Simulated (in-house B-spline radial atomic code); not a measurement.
Am¹⁶⁺ (Z = 95, 79 electrons) in the configuration [Xe] 4f14 5d9 6s2 (5d3/2: 3, 5d5/2: 6). Theory: Dirac-Hartree-Fock, average of configuration, Fermi nucleus, basis-set limit (computed with an in-house B-spline radial code).

```
Z = 95
electrons = 79.0
configuration = 1s2 2s2 2p6 3s2 3p6 3d10 4s2 4p6 4d10 4f14 5s2 5p6 5d-3 5d+6 6s2
hamiltonian = dirac
method = hf
spin_polarised = False
nucleus = fermi
rms_radius = 5.9048
mass_number = 243
atomic_mass = 243.061379889
speed_of_light = 137.035999084
```

Wanted: the number of electrons inside radius r (solid) and the radial density 4πr²ρ (dashed).

The count levels off at 79 electrons. Half of them lie within 0.275 bohr, 90 % within 0.802 bohr and 99 % within 1.36 bohr. The radial density has minima at 0.017, 0.071 and 0.20 bohr, where the count stands at 2.1, 10.9 and 30.2; these part the shells that the density resolves.

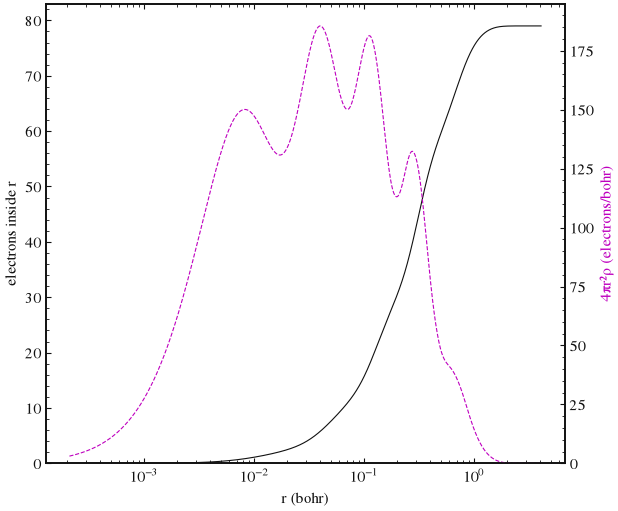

Run time: the calculation behind this took 1.4 s of wall time on one thread (processor not recorded).
